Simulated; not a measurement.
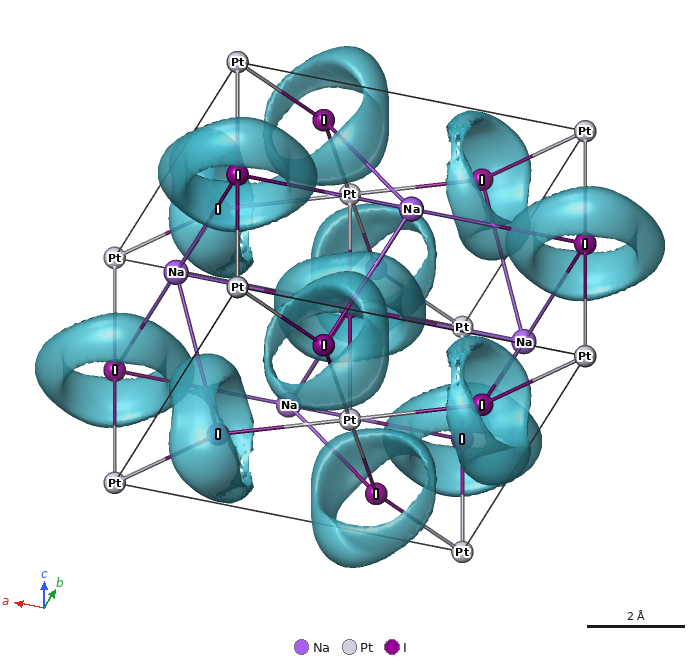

Figure. NaPtI3. Isosurface of the electron localisation function at 0.75 (cyan), seen at an oblique angle. Only the valence region is drawn (cores and ρ < 0.01 e/Å³ removed). Sticks mark near contacts.

Space group P4/mbm; a structure generated by program, which may or may not match a known phase.

The calculation used an electronic-structure code, DFT PBE, scalar-relativistic, plane waves, PAW.

Core electrons are frozen (PAW), and the valence fields are smoothed inside the atomic spheres.

Q: Where are the electrons localised?

A: The surface consists of six regions wrapped around I (the valence shell of each), counted in one cell of 10 atoms. Any copies at cell faces, edges or corners count once.

Values along some short contacts:
Pt–I (2.80 Å): the ELF is about 0.40 at the midpoint and 0.25 at its lowest between the atoms; no localised pair shows between them. Na–I (3.48 Å): the ELF peaks at about 0.85 in the valence shell of I, 1.4 Å from its nucleus, and is about 0.70 at the midpoint.

The PBE cell relaxation behind this (10 atoms in its input) took 31 min of wall time on one thread of Intel Xeon at 2.5 GHz (Skylake/Cascade Lake), with a peak memory of 1.3 GiB. The host was shared, and the program was a development build.
